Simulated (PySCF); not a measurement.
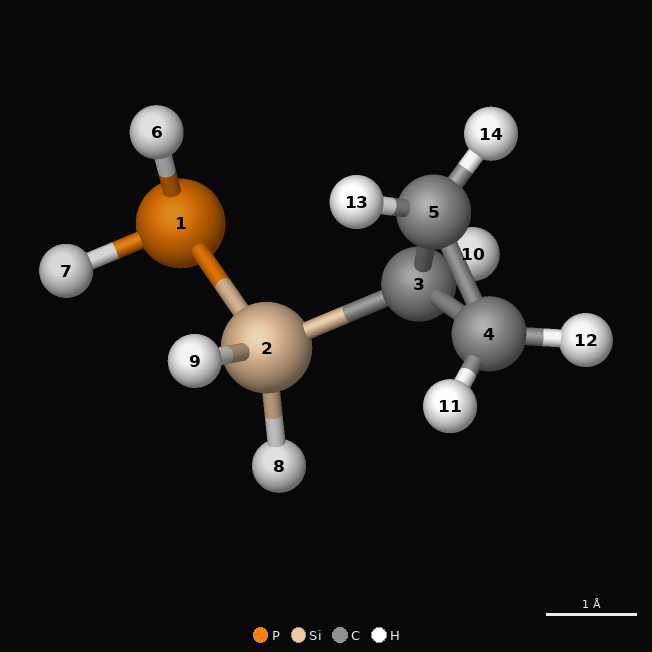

The view is orthographic, and the bar gives the scale. Geometry: an image of a reaction path computed with GFN2-xTB, not a minimum.

Write Cartesian coordinates in Å in the frame of the picture: x to the right, y up, z towards the viewer, origin at the mean of the atomic positions.

```xyz
14
C3H9PSi
P   -1.84   0.67  -2.08
Si  -0.88  -0.71  -0.58
C    0.81  -0.01  -0.15
C    1.59  -0.56   1.01
C    0.98   0.79   1.12
H   -2.10   1.68  -1.17
H   -3.11   0.14  -1.95
H   -0.74  -2.03  -1.22
H   -1.68  -0.86   0.65
H    1.41   0.33  -0.99
H    1.16  -1.36   1.59
H    2.67  -0.63   0.92
H    0.12   0.90   1.76
H    1.61   1.66   1.09
```

Run time: the PBE0/pcSseg-1 NMR shielding run behind this (14 atoms in its input) took 27 s of wall time on one thread of Intel Xeon at 2.5 GHz, with a peak memory of 0.73 GiB. The host was shared with other jobs, which can slow a run.
